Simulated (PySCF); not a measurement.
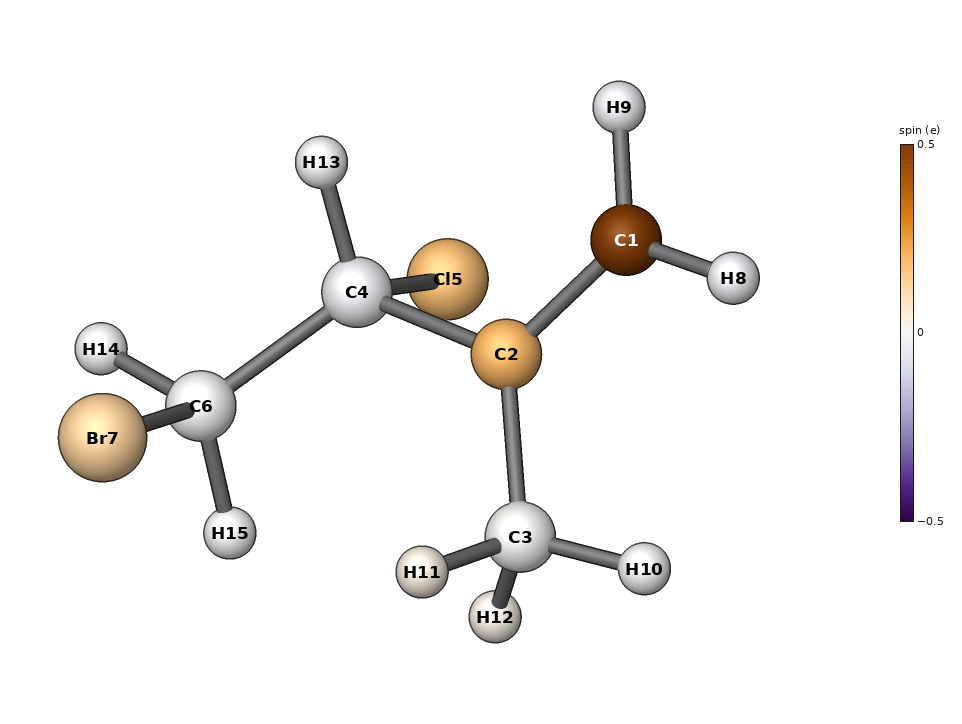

Atoms are coloured by their Mulliken spin populations. Charge +1, doublet. The computed structure is the end point of a GFN2-xTB optimisation. No frequency run is at hand to confirm it as a minimum. Method: UKS B3LYP, def2-TZVP-core on Br, pcH-1 on C Cl H, non-relativistic (PySCF 2.14.0).

### Which atom carries the largest spin population?

C1 (0.50 e).

### Which atom has the lowest spin population?

C4, H8, H9 (−0.02 e); a negative value comes from spin polarisation.

Give the Mulliken spin populations atom by atom.

| atom | value (e) |
| --- | --- |
| C1 | 0.50 |
| C2 | 0.19 |
| C3 | 0.01 |
| C4 | −0.02 |
| Cl5 | 0.17 |
| C6 | 0.00 |
| Br7 | 0.13 |
| H8 | −0.02 |
| H9 | −0.02 |
| H10 | 0.00 |
| H11 | 0.03 |
| H12 | 0.02 |
| H13 | 0.00 |
| H14 | 0.00 |
| H15 | 0.01 |

Mulliken values depend strongly on the basis set. The geometry is semi-empirical. Around Br such bond lengths and angles can be off by a tenth of an ångström or more and by several degrees, and values that hang on the shape move with them.

The PySCF run behind this (15 atoms in its input) took 8.1 min of wall time on one thread of AMD EPYC, with a peak memory of 1.4 GiB. The host was shared, so the time is rough.
